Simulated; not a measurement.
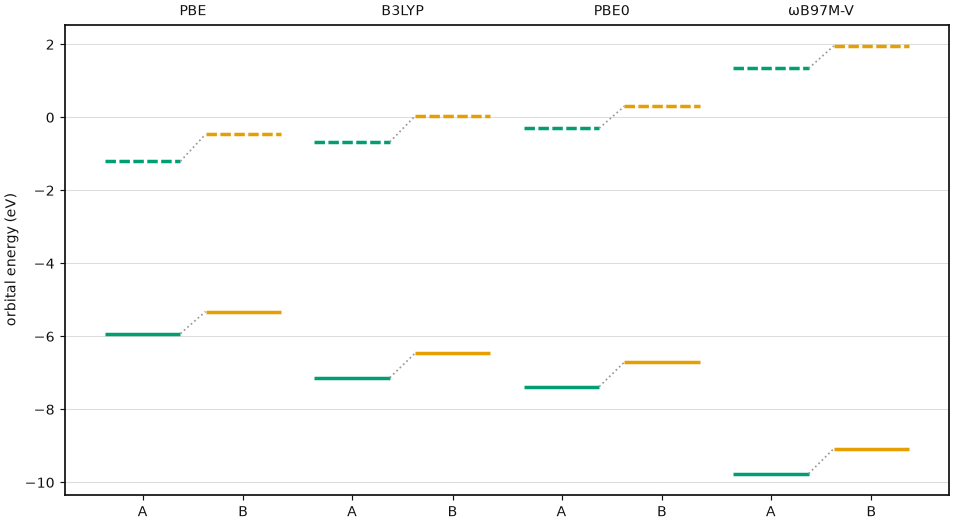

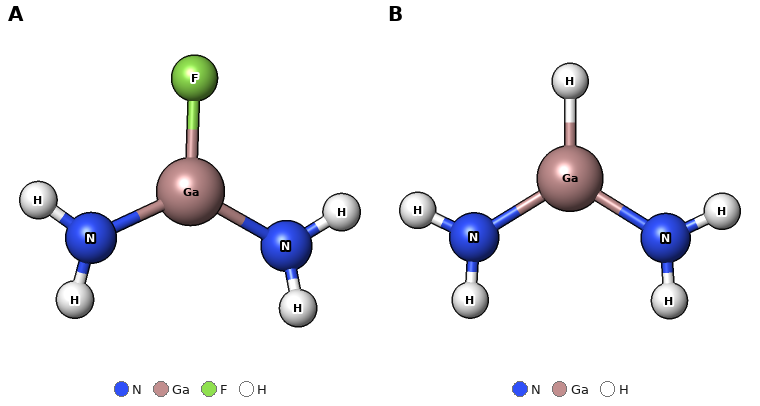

One change: A, GaN₂H₄F (SMILES [NH2][Ga]([NH2])[F]), becomes B, GaN₂H₅ (SMILES [NH2][GaH][NH2]). F on Ga is replaced by H. HOMO (solid) and LUMO (dashed) computed in def2-TZVPP at PBE0-D4/def2-TZVP geometries, both minima by their frequencies, gas phase. Empty levels above zero depend strongly on the basis.

**What does the change do to HOMO and LUMO?**

PBE: the HOMO rises by 0.60 eV, the LUMO rises by 0.74 eV, and the separation goes from 4.72 to 4.86 eV. B3LYP: the HOMO rises by 0.67 eV, the LUMO rises by 0.71 eV, and the separation goes from 6.46 to 6.50 eV. PBE0: the HOMO rises by 0.67 eV, the LUMO rises by 0.60 eV, and the separation goes from 7.08 to 7.01 eV. ωB97M-V: the HOMO rises by 0.68 eV, the LUMO rises by 0.61 eV, and the separation goes from 11.10 to 11.03 eV.

**Do the functionals agree on the effect?**

They agree on the direction for both levels; the HOMO shift lies between 0.60 and 0.68 eV and the LUMO shift between 0.60 and 0.74 eV, while the separations themselves differ by up to 6.4 eV between functionals.
